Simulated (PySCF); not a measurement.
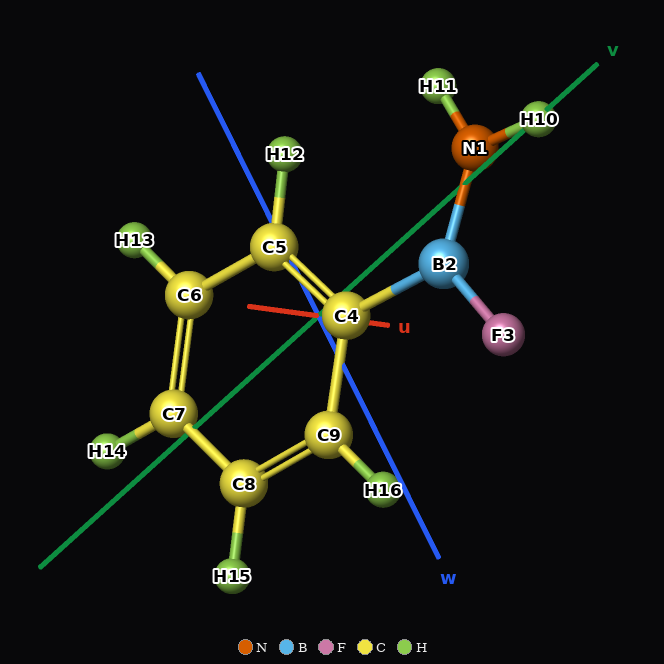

The lines u, v and w are the principal axes of the static dipole polarisability. Computed geometry: GFN2-xTB optimisation. No frequency run is at hand to confirm it as a minimum. Level of theory: CAM-B3LYP/def2-SVPD (PySCF 2.14.0).

**Along which axis is the molecule most polarisable, and along which least?**

Most along v (close to the long direction N1···C7), least along u.

**Give the three principal values.**

u 54.6, v 116.5, w 94.4 bohr³; mean 88.5, anisotropy 54.3 bohr³.

The geometry is semi-empirical. Around B such bond lengths and angles can be off by a tenth of an ångström or more and by several degrees, and values that hang on the shape move with them.

Time and hardware: the TDDFT CAM-B3LYP/def2-SVPD run behind this (16 atoms in its input) took 63 s (wall time) on one thread of Arm Neoverse V2, with a peak memory of 1.1 GiB. The host was shared with other jobs.
